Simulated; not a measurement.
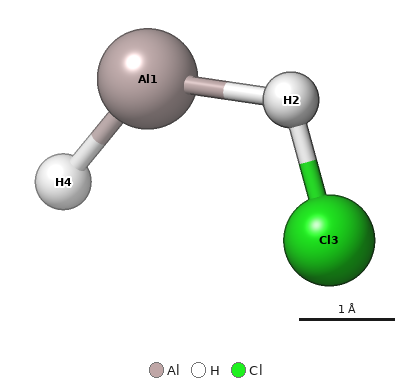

Figure 1. The structure as given in the input (ball-and-stick view, seen at a tilt; atoms are numbered from 1 in the order of the input). Sticks mark near contacts. Bond lengths as drawn: Al–H 1.63 to 1.81 Å and Cl–H 1.53 Å.

Molecular dynamics, with input and output: AlH2Cl (part 1 of 5)

- system: AlH2Cl
- method: RKS PBE-D4/6-31G*

It belongs to a series of runs on one base structure; here: dynamics from the highest image of the converged band. Figures and captions count atoms from 1; the log counts them from 0 in places.

## Input file
```yaml
crystal:
  periodic: [false, false, false]
  atoms:
    - { symbol: Al, position_ang: [-0.494252, 0.0, 0.557107] }
    - { symbol: H, position_ang: [1.141084, 0.0, 1.342405] }
    - { symbol: Cl, position_ang: [2.213553, 0.0, 0.245762] }
    - { symbol: H, position_ang: [-0.913385, 0.0, -1.021073] }
basis:
  gaussian: { orbitals: "6-31G*" }
hamiltonian:
  xc: pbe
  dispersion: d4
md:
  timestep: 0.5
  n_steps: 200
  ensemble: nve
  temperature: 100.0
  initial_velocities: maxwell_boltzmann
  seed: 9063
```

Hardware: 1 thread of Arm Neoverse N1, 24 GiB of memory available, shared host.

Run as:
```bash
dft run input.yaml --threads 1 --pin off --max-ram 2048MiB --backend cpu --events-out ev --progress --plain --runs-dir out
```

## Log
```
Engine: dft, aarch64-unknown-linux-gnu
Functional definition: PBE
  parameter kappa = 0.804
  parameter beta = 0.06672455060314922
  exchange = pbe_x(kappa = kappa, mu = beta*pi^2/3)
  correlation = pbe_c(beta = beta)
523 factors; their error is unknown
mean field evaluation 1: about -19139.6648 eV, gradient 1.5e1 eV
mean field evaluation 2: about -19135.9877 eV, gradient 3.5e1 eV
mean field evaluation 4: about -19140.5967 eV, gradient 2.7e0 eV
mean field evaluation 8: about -19140.6377 eV, gradient 1.3e-2 eV
mean field evaluation 16: about -19140.6240 eV, gradient 1.6e-5 eV
mean field -19140.62397203 eV, -703.4049569912 hartree, gradient 1.6e-5 eV, S^2 0.000000; 0 other end points of the search recorded, 0 dependent functions left out
the calculation of the forces begins
reference -19140.62400745 eV, -703.4049582929 hartree; 16, 16 occupied and 26, 26 virtual orbitals, 523 factors
md step     0: t =     0.00 fs  T =   100.0 K  F+E_penalty+E_count = -19140.68412526 eV  E_kin = 0.025852 eV  conserved = -19140.65827326 eV  (26 SCF iters)
these checks for a lower state are left out or cut short: starts, cluster_reference, orbital_swaps, neighbouring_geometries, increment
523 factors; their error is unknown
mean field -19140.62405329 eV, -703.4049599774 hartree, gradient 1.1e-5 eV, S^2 0.000000; 0 other end points of the search recorded, 0 dependent functions left out
the calculation of the forces begins
reference -19140.62408870 eV, -703.4049612787 hartree; 16, 16 occupied and 26, 26 virtual orbitals, 523 factors
md step     1: t =     0.50 fs  T =   100.0 K  F+E_penalty+E_count = -19140.68413673 eV  E_kin = 0.025863 eV  conserved = -19140.65827399 eV  (21 SCF iters)
[... from here on the SCF iterations and repeated set-up lines of each step are left out, up to the last step ...]
md step     2: t =     1.00 fs  T =    99.4 K  F+E_penalty+E_count = -19140.68396234 eV  E_kin = 0.025689 eV  conserved = -19140.65827365 eV  (21 SCF iters)
md step     3: t =     1.50 fs  T =    98.0 K  F+E_penalty+E_count = -19140.68360715 eV  E_kin = 0.025335 eV  conserved = -19140.65827263 eV  (21 SCF iters)
md step     4: t =     2.00 fs  T =    96.0 K  F+E_penalty+E_count = -19140.68308803 eV  E_kin = 0.024817 eV  conserved = -19140.65827092 eV  (21 SCF iters)
md step     5: t =     2.50 fs  T =    93.5 K  F+E_penalty+E_count = -19140.68243283 eV  E_kin = 0.024164 eV  conserved = -19140.65826869 eV  (21 SCF iters)
md step     6: t =     3.00 fs  T =    90.6 K  F+E_penalty+E_count = -19140.68167776 eV  E_kin = 0.023412 eV  conserved = -19140.65826612 eV  (21 SCF iters)
md step     7: t =     3.50 fs  T =    87.4 K  F+E_penalty+E_count = -19140.68086422 eV  E_kin = 0.022601 eV  conserved = -19140.65826336 eV  (21 SCF iters)
md step     8: t =     4.00 fs  T =    84.2 K  F+E_penalty+E_count = -19140.68003565 eV  E_kin = 0.021775 eV  conserved = -19140.65826078 eV  (21 SCF iters)
md step     9: t =     4.50 fs  T =    81.1 K  F+E_penalty+E_count = -19140.67923343 eV  E_kin = 0.020975 eV  conserved = -19140.65825852 eV  (21 SCF iters)
md step    10: t =     5.00 fs  T =    78.3 K  F+E_penalty+E_count = -19140.67849391 eV  E_kin = 0.020237 eV  conserved = -19140.65825674 eV  (21 SCF iters)
md step    11: t =     5.50 fs  T =    75.8 K  F+E_penalty+E_count = -19140.67784551 eV  E_kin = 0.019590 eV  conserved = -19140.65825564 eV  (20 SCF iters)
md step    12: t =     6.00 fs  T =    73.7 K  F+E_penalty+E_count = -19140.67730648 eV  E_kin = 0.019051 eV  conserved = -19140.65825521 eV  (20 SCF iters)
md step    13: t =     6.50 fs  T =    72.1 K  F+E_penalty+E_count = -19140.67688351 eV  E_kin = 0.018628 eV  conserved = -19140.65825524 eV  (21 SCF iters)
md step    14: t =     7.00 fs  T =    70.9 K  F+E_penalty+E_count = -19140.67657250 eV  E_kin = 0.018316 eV  conserved = -19140.65825621 eV  (21 SCF iters)
md step    15: t =     7.50 fs  T =    70.0 K  F+E_penalty+E_count = -19140.67635766 eV  E_kin = 0.018100 eV  conserved = -19140.65825775 eV  (21 SCF iters)
md step    16: t =     8.00 fs  T =    69.5 K  F+E_penalty+E_count = -19140.67621429 eV  E_kin = 0.017955 eV  conserved = -19140.65825970 eV  (21 SCF iters)
md step    17: t =     8.50 fs  T =    69.0 K  F+E_penalty+E_count = -19140.67611107 eV  E_kin = 0.017849 eV  conserved = -19140.65826183 eV  (21 SCF iters)
md step    18: t =     9.00 fs  T =    68.7 K  F+E_penalty+E_count = -19140.67601343 eV  E_kin = 0.017749 eV  conserved = -19140.65826408 eV  (21 SCF iters)
md step    19: t =     9.50 fs  T =    68.2 K  F+E_penalty+E_count = -19140.67588664 eV  E_kin = 0.017621 eV  conserved = -19140.65826602 eV  (21 SCF iters)
md step    20: t =    10.00 fs  T =    67.4 K  F+E_penalty+E_count = -19140.67570023 eV  E_kin = 0.017433 eV  conserved = -19140.65826765 eV  (21 SCF iters)
md step    21: t =    10.50 fs  T =    66.4 K  F+E_penalty+E_count = -19140.67543046 eV  E_kin = 0.017162 eV  conserved = -19140.65826852 eV  (21 SCF iters)
md step    22: t =    11.00 fs  T =    65.0 K  F+E_penalty+E_count = -19140.67506382 eV  E_kin = 0.016795 eV  conserved = -19140.65826851 eV  (21 SCF iters)
md step    23: t =    11.50 fs  T =    63.2 K  F+E_penalty+E_count = -19140.67459881 eV  E_kin = 0.016331 eV  conserved = -19140.65826787 eV  (21 SCF iters)
md step    24: t =    12.00 fs  T =    61.0 K  F+E_penalty+E_count = -19140.67404580 eV  E_kin = 0.015779 eV  conserved = -19140.65826650 eV  (25 SCF iters)
md step    25: t =    12.50 fs  T =    58.7 K  F+E_penalty+E_count = -19140.67342684 eV  E_kin = 0.015162 eV  conserved = -19140.65826453 eV  (21 SCF iters)
md step    26: t =    13.00 fs  T =    56.1 K  F+E_penalty+E_count = -19140.67277341 eV  E_kin = 0.014511 eV  conserved = -19140.65826215 eV  (21 SCF iters)
md step    27: t =    13.50 fs  T =    53.6 K  F+E_penalty+E_count = -19140.67212334 eV  E_kin = 0.013864 eV  conserved = -19140.65825962 eV  (21 SCF iters)
md step    28: t =    14.00 fs  T =    51.3 K  F+E_penalty+E_count = -19140.67151692 eV  E_kin = 0.013260 eV  conserved = -19140.65825718 eV  (21 SCF iters)
md step    29: t =    14.50 fs  T =    49.3 K  F+E_penalty+E_count = -19140.67099286 eV  E_kin = 0.012738 eV  conserved = -19140.65825510 eV  (21 SCF iters)
md step    30: t =    15.00 fs  T =    47.7 K  F+E_penalty+E_count = -19140.67058442 eV  E_kin = 0.012331 eV  conserved = -19140.65825353 eV  (22 SCF iters)
md step    31: t =    15.50 fs  T =    46.7 K  F+E_penalty+E_count = -19140.67031654 eV  E_kin = 0.012064 eV  conserved = -19140.65825260 eV  (21 SCF iters)
md step    32: t =    16.00 fs  T =    46.2 K  F+E_penalty+E_count = -19140.67020397 eV  E_kin = 0.011952 eV  conserved = -19140.65825234 eV  (21 SCF iters)
md step    33: t =    16.50 fs  T =    46.4 K  F+E_penalty+E_count = -19140.67025091 eV  E_kin = 0.011998 eV  conserved = -19140.65825267 eV  (21 SCF iters)
md step    34: t =    17.00 fs  T =    47.2 K  F+E_penalty+E_count = -19140.67045199 eV  E_kin = 0.012199 eV  conserved = -19140.65825340 eV  (22 SCF iters)
md step    35: t =    17.50 fs  T =    48.5 K  F+E_penalty+E_count = -19140.67079470 eV  E_kin = 0.012540 eV  conserved = -19140.65825445 eV  (22 SCF iters)
md step    36: t =    18.00 fs  T =    50.3 K  F+E_penalty+E_count = -19140.67126201 eV  E_kin = 0.013007 eV  conserved = -19140.65825545 eV  (22 SCF iters)
md step    37: t =    18.50 fs  T =    52.5 K  F+E_penalty+E_count = -19140.67183641 eV  E_kin = 0.013580 eV  conserved = -19140.65825639 eV  (22 SCF iters)
md step    38: t =    19.00 fs  T =    55.1 K  F+E_penalty+E_count = -19140.67250264 eV  E_kin = 0.014246 eV  conserved = -19140.65825700 eV  (22 SCF iters)
md step    39: t =    19.50 fs  T =    58.0 K  F+E_penalty+E_count = -19140.67325067 eV  E_kin = 0.014994 eV  conserved = -19140.65825701 eV  (22 SCF iters)
md step    40: t =    20.00 fs  T =    61.2 K  F+E_penalty+E_count = -19140.67407823 eV  E_kin = 0.015822 eV  conserved = -19140.65825663 eV  (22 SCF iters)
md step    41: t =    20.50 fs  T =    64.7 K  F+E_penalty+E_count = -19140.67499093 eV  E_kin = 0.016735 eV  conserved = -19140.65825573 eV  (22 SCF iters)
md step    42: t =    21.00 fs  T =    68.7 K  F+E_penalty+E_count = -19140.67600291 eV  E_kin = 0.017749 eV  conserved = -19140.65825435 eV  (22 SCF iters)
md step    43: t =    21.50 fs  T =    73.0 K  F+E_penalty+E_count = -19140.67713580 eV  E_kin = 0.018883 eV  conserved = -19140.65825260 eV  (22 SCF iters)
md step    44: t =    22.00 fs  T =    78.0 K  F+E_penalty+E_count = -19140.67841728 eV  E_kin = 0.020167 eV  conserved = -19140.65825060 eV  (22 SCF iters)
md step    45: t =    22.50 fs  T =    83.7 K  F+E_penalty+E_count = -19140.67987918 eV  E_kin = 0.021631 eV  conserved = -19140.65824845 eV  (21 SCF iters)
md step    46: t =    23.00 fs  T =    90.2 K  F+E_penalty+E_count = -19140.68155555 eV  E_kin = 0.023309 eV  conserved = -19140.65824630 eV  (21 SCF iters)
md step    47: t =    23.50 fs  T =    97.6 K  F+E_penalty+E_count = -19140.68348081 eV  E_kin = 0.025237 eV  conserved = -19140.65824424 eV  (21 SCF iters)
md step    48: t =    24.00 fs  T =   106.2 K  F+E_penalty+E_count = -19140.68568801 eV  E_kin = 0.027446 eV  conserved = -19140.65824199 eV  (25 SCF iters)
md step    49: t =    24.50 fs  T =   115.9 K  F+E_penalty+E_count = -19140.68820927 eV  E_kin = 0.029969 eV  conserved = -19140.65824018 eV  (20 SCF iters)
md step    50: t =    25.00 fs  T =   127.0 K  F+E_penalty+E_count = -19140.69107371 eV  E_kin = 0.032835 eV  conserved = -19140.65823843 eV  (26 SCF iters)
md step    51: t =    25.50 fs  T =   139.5 K  F+E_penalty+E_count = -19140.69430952 eV  E_kin = 0.036073 eV  conserved = -19140.65823669 eV  (24 SCF iters)
md step    52: t =    26.00 fs  T =   153.6 K  F+E_penalty+E_count = -19140.69794490 eV  E_kin = 0.039710 eV  conserved = -19140.65823483 eV  (24 SCF iters)
md step    53: t =    26.50 fs  T =   169.3 K  F+E_penalty+E_count = -19140.70201046 eV  E_kin = 0.043778 eV  conserved = -19140.65823261 eV  (26 SCF iters)
md step    54: t =    27.00 fs  T =   186.9 K  F+E_penalty+E_count = -19140.70654237 eV  E_kin = 0.048313 eV  conserved = -19140.65822982 eV  (26 SCF iters)
md step    55: t =    27.50 fs  T =   206.4 K  F+E_penalty+E_count = -19140.71158616 eV  E_kin = 0.053360 eV  conserved = -19140.65822632 eV  (25 SCF iters)
md step    56: t =    28.00 fs  T =   228.1 K  F+E_penalty+E_count = -19140.71720056 eV  E_kin = 0.058979 eV  conserved = -19140.65822150 eV  (26 SCF iters)
md step    57: t =    28.50 fs  T =   252.4 K  F+E_penalty+E_count = -19140.72346304 eV  E_kin = 0.065248 eV  conserved = -19140.65821521 eV  (25 SCF iters)
md step    58: t =    29.00 fs  T =   279.5 K  F+E_penalty+E_count = -19140.73047398 eV  E_kin = 0.072267 eV  conserved = -19140.65820719 eV  (25 SCF iters)
md step    59: t =    29.50 fs  T =   310.1 K  F+E_penalty+E_count = -19140.73836096 eV  E_kin = 0.080164 eV  conserved = -19140.65819691 eV  (26 SCF iters)
md step    60: t =    30.00 fs  T =   344.7 K  F+E_penalty+E_count = -19140.74728386 eV  E_kin = 0.089099 eV  conserved = -19140.65818472 eV  (26 SCF iters)
md step    61: t =    30.50 fs  T =   384.0 K  F+E_penalty+E_count = -19140.75743614 eV  E_kin = 0.099266 eV  conserved = -19140.65817020 eV  (25 SCF iters)
md step    62: t =    31.00 fs  T =   429.0 K  F+E_penalty+E_count = -19140.76904793 eV  E_kin = 0.110895 eV  conserved = -19140.65815334 eV  (26 SCF iters)
md step    63: t =    31.50 fs  T =   480.6 K  F+E_penalty+E_count = -19140.78238620 eV  E_kin = 0.124252 eV  conserved = -19140.65813426 eV  (26 SCF iters)
md step    64: t =    32.00 fs  T =   540.2 K  F+E_penalty+E_count = -19140.79775379 eV  E_kin = 0.139641 eV  conserved = -19140.65811294 eV  (26 SCF iters, 3 dispersion substeps)
md step    65: t =    32.50 fs  T =   608.8 K  F+E_penalty+E_count = -19140.81548734 eV  E_kin = 0.157398 eV  conserved = -19140.65808956 eV  (25 SCF iters, 3 dispersion substeps)
md step    66: t =    33.00 fs  T =   688.1 K  F+E_penalty+E_count = -19140.83595479 eV  E_kin = 0.177890 eV  conserved = -19140.65806475 eV  (25 SCF iters, 3 dispersion substeps)
md step    67: t =    33.50 fs  T =   779.5 K  F+E_penalty+E_count = -19140.85955094 eV  E_kin = 0.201512 eV  conserved = -19140.65803887 eV  (25 SCF iters, 3 dispersion substeps)
md step    68: t =    34.00 fs  T =   884.6 K  F+E_penalty+E_count = -19140.88669347 eV  E_kin = 0.228681 eV  conserved = -19140.65801199 eV  (26 SCF iters, 3 dispersion substeps)
md step    69: t =    34.50 fs  T =  1005.1 K  F+E_penalty+E_count = -19140.91781982 eV  E_kin = 0.259835 eV  conserved = -19140.65798466 eV  (26 SCF iters, 3 dispersion substeps)
md step    70: t =    35.00 fs  T =  1142.8 K  F+E_penalty+E_count = -19140.95338236 eV  E_kin = 0.295425 eV  conserved = -19140.65795742 eV  (26 SCF iters, 3 dispersion substeps)
md step    71: t =    35.50 fs  T =  1299.4 K  F+E_penalty+E_count = -19140.99384340 eV  E_kin = 0.335913 eV  conserved = -19140.65793089 eV  (26 SCF iters, 3 dispersion substeps)
md step    72: t =    36.00 fs  T =  1476.7 K  F+E_penalty+E_count = -19141.03966817 eV  E_kin = 0.381762 eV  conserved = -19140.65790589 eV  (27 SCF iters, 3 dispersion substeps)
md step    73: t =    36.50 fs  T =  1676.6 K  F+E_penalty+E_count = -19141.09131539 eV  E_kin = 0.433432 eV  conserved = -19140.65788384 eV  (26 SCF iters, 3 dispersion substeps)
md step    74: t =    37.00 fs  T =  1900.6 K  F+E_penalty+E_count = -19141.14922211 eV  E_kin = 0.491356 eV  conserved = -19140.65786660 eV  (26 SCF iters, 3 dispersion substeps)
md step    75: t =    37.50 fs  T =  2150.4 K  F+E_penalty+E_count = -19141.21378119 eV  E_kin = 0.555924 eV  conserved = -19140.65785677 eV  (26 SCF iters, 3 dispersion substeps)
md step    76: t =    38.00 fs  T =  2427.1 K  F+E_penalty+E_count = -19141.28530846 eV  E_kin = 0.627451 eV  conserved = -19140.65785796 eV  (27 SCF iters, 3 dispersion substeps)
md step    77: t =    38.50 fs  T =  2731.4 K  F+E_penalty+E_count = -19141.36399726 eV  E_kin = 0.706123 eV  conserved = -19140.65787458 eV  (26 SCF iters, 3 dispersion substeps)
md step    78: t =    39.00 fs  T =  3063.4 K  F+E_penalty+E_count = -19141.44985957 eV  E_kin = 0.791948 eV  conserved = -19140.65791199 eV  (25 SCF iters, 3 dispersion substeps)
md step    79: t =    39.50 fs  T =  3422.1 K  F+E_penalty+E_count = -19141.54265465 eV  E_kin = 0.884679 eV  conserved = -19140.65797569 eV  (26 SCF iters, 3 dispersion substeps)
md step    80: t =    40.00 fs  T =  3805.3 K  F+E_penalty+E_count = -19141.64181540 eV  E_kin = 0.983745 eV  conserved = -19140.65807011 eV  (25 SCF iters, 3 dispersion substeps)
md step    81: t =    40.50 fs  T =  4209.3 K  F+E_penalty+E_count = -19141.74638636 eV  E_kin = 1.088189 eV  conserved = -19140.65819733 eV  (25 SCF iters, 3 dispersion substeps)
md step    82: t =    41.00 fs  T =  4628.8 K  F+E_penalty+E_count = -19141.85499164 eV  E_kin = 1.196637 eV  conserved = -19140.65835458 eV  (25 SCF iters, 3 dispersion substeps)
md step    83: t =    41.50 fs  T =  5057.0 K  F+E_penalty+E_count = -19141.96586026 eV  E_kin = 1.307325 eV  conserved = -19140.65853501 eV  (25 SCF iters, 3 dispersion substeps)
md step    84: t =    42.00 fs  T =  5485.8 K  F+E_penalty+E_count = -19142.07691183 eV  E_kin = 1.418183 eV  conserved = -19140.65872836 eV  (24 SCF iters, 3 dispersion substeps)
md step    85: t =    42.50 fs  T =  5906.6 K  F+E_penalty+E_count = -19142.18588653 eV  E_kin = 1.526964 eV  conserved = -19140.65892291 eV  (24 SCF iters, 3 dispersion substeps)
md step    86: t =    43.00 fs  T =  6310.5 K  F+E_penalty+E_count = -19142.29049767 eV  E_kin = 1.631391 eV  conserved = -19140.65910704 eV  (24 SCF iters, 3 dispersion substeps)
md step    87: t =    43.50 fs  T =  6689.3 K  F+E_penalty+E_count = -19142.38858666 eV  E_kin = 1.729315 eV  conserved = -19140.65927204 eV  (24 SCF iters, 3 dispersion substeps)
md step    88: t =    44.00 fs  T =  7035.6 K  F+E_penalty+E_count = -19142.47824647 eV  E_kin = 1.818834 eV  conserved = -19140.65941248 eV  (24 SCF iters, 3 dispersion substeps)
md step    89: t =    44.50 fs  T =  7343.2 K  F+E_penalty+E_count = -19142.55790149 eV  E_kin = 1.898376 eV  conserved = -19140.65952505 eV  (24 SCF iters, 3 dispersion substeps)
md step    90: t =    45.00 fs  T =  7607.7 K  F+E_penalty+E_count = -19142.62635663 eV  E_kin = 1.966748 eV  conserved = -19140.65960816 eV  (24 SCF iters, 3 dispersion substeps)
md step    91: t =    45.50 fs  T =  7825.9 K  F+E_penalty+E_count = -19142.68281801 eV  E_kin = 2.023156 eV  conserved = -19140.65966194 eV  (24 SCF iters, 3 dispersion substeps)
md step    92: t =    46.00 fs  T =  7996.3 K  F+E_penalty+E_count = -19142.72688412 eV  E_kin = 2.067196 eV  conserved = -19140.65968852 eV  (25 SCF iters, 3 dispersion substeps)
md step    93: t =    46.50 fs  T =  8118.6 K  F+E_penalty+E_count = -19142.75851048 eV  E_kin = 2.098819 eV  conserved = -19140.65969162 eV  (25 SCF iters, 3 dispersion substeps)
md step    94: t =    47.00 fs  T =  8193.9 K  F+E_penalty+E_count = -19142.77795438 eV  E_kin = 2.118279 eV  conserved = -19140.65967493 eV  (25 SCF iters, 3 dispersion substeps)
md step    95: t =    47.50 fs  T =  8224.0 K  F+E_penalty+E_count = -19142.78571414 eV  E_kin = 2.126072 eV  conserved = -19140.65964219 eV  (25 SCF iters, 3 dispersion substeps)
md step    96: t =    48.00 fs  T =  8211.6 K  F+E_penalty+E_count = -19142.78246478 eV  E_kin = 2.122866 eV  conserved = -19140.65959846 eV  (24 SCF iters, 3 dispersion substeps)
md step    97: t =    48.50 fs  T =  8159.7 K  F+E_penalty+E_count = -19142.76899172 eV  E_kin = 2.109445 eV  conserved = -19140.65954686 eV  (24 SCF iters, 3 dispersion substeps)
md step    98: t =    49.00 fs  T =  8071.6 K  F+E_penalty+E_count = -19142.74614844 eV  E_kin = 2.086659 eV  conserved = -19140.65948981 eV  (25 SCF iters, 3 dispersion substeps)
md step    99: t =    49.50 fs  T =  7950.6 K  F+E_penalty+E_count = -19142.71482395 eV  E_kin = 2.055395 eV  conserved = -19140.65942927 eV  (25 SCF iters, 3 dispersion substeps)
md step   100: t =    50.00 fs  T =  7800.4 K  F+E_penalty+E_count = -19142.67592773 eV  E_kin = 2.016561 eV  conserved = -19140.65936690 eV  (25 SCF iters, 3 dispersion substeps)
md step   101: t =    50.50 fs  T =  7624.5 K  F+E_penalty+E_count = -19142.63038313 eV  E_kin = 1.971079 eV  conserved = -19140.65930385 eV  (26 SCF iters, 3 dispersion substeps)
md step   102: t =    51.00 fs  T =  7426.4 K  F+E_penalty+E_count = -19142.57912496 eV  E_kin = 1.919884 eV  conserved = -19140.65924117 eV  (26 SCF iters, 3 dispersion substeps)
md step   103: t =    51.50 fs  T =  7210.0 K  F+E_penalty+E_count = -19142.52309605 eV  E_kin = 1.863916 eV  conserved = -19140.65917972 eV  (25 SCF iters, 3 dispersion substeps)
md step   104: t =    52.00 fs  T =  6978.7 K  F+E_penalty+E_count = -19142.46324035 eV  E_kin = 1.804121 eV  conserved = -19140.65911885 eV  (26 SCF iters, 3 dispersion substeps)
md step   105: t =    52.50 fs  T =  6736.2 K  F+E_penalty+E_count = -19142.40050307 eV  E_kin = 1.741445 eV  conserved = -19140.65905813 eV  (26 SCF iters, 3 dispersion substeps)
md step   106: t =    53.00 fs  T =  6486.3 K  F+E_penalty+E_count = -19142.33583814 eV  E_kin = 1.676841 eV  conserved = -19140.65899670 eV  (26 SCF iters, 3 dispersion substeps)
md step   107: t =    53.50 fs  T =  6232.8 K  F+E_penalty+E_count = -19142.27022421 eV  E_kin = 1.611293 eV  conserved = -19140.65893165 eV  (26 SCF iters, 3 dispersion substeps)
md step   108: t =    54.00 fs  T =  5979.5 K  F+E_penalty+E_count = -19142.20469474 eV  E_kin = 1.545833 eV  conserved = -19140.65886167 eV  (26 SCF iters, 3 dispersion substeps)
md step   109: t =    54.50 fs  T =  5731.0 K  F+E_penalty+E_count = -19142.14036534 eV  E_kin = 1.481580 eV  conserved = -19140.65878486 eV  (24 SCF iters, 3 dispersion substeps)
md step   110: t =    55.00 fs  T =  5491.9 K  F+E_penalty+E_count = -19142.07846358 eV  E_kin = 1.419764 eV  conserved = -19140.65869947 eV  (25 SCF iters, 3 dispersion substeps)
md step   111: t =    55.50 fs  T =  5267.5 K  F+E_penalty+E_count = -19142.02035544 eV  E_kin = 1.361751 eV  conserved = -19140.65860445 eV  (25 SCF iters, 3 dispersion substeps)
md step   112: t =    56.00 fs  T =  5063.7 K  F+E_penalty+E_count = -19141.96756421 eV  E_kin = 1.309062 eV  conserved = -19140.65850220 eV  (25 SCF iters, 3 dispersion substeps)
md step   113: t =    56.50 fs  T =  4886.9 K  F+E_penalty+E_count = -19141.92176276 eV  E_kin = 1.263368 eV  conserved = -19140.65839444 eV  (25 SCF iters, 3 dispersion substeps)
```

Time and hardware: the PBE-D4/6-31G* dynamics run behind this (4 atoms in its input) took 4 min on one thread of Arm Neoverse N1. The machine was shared, so the time is rough. The program was a development build.
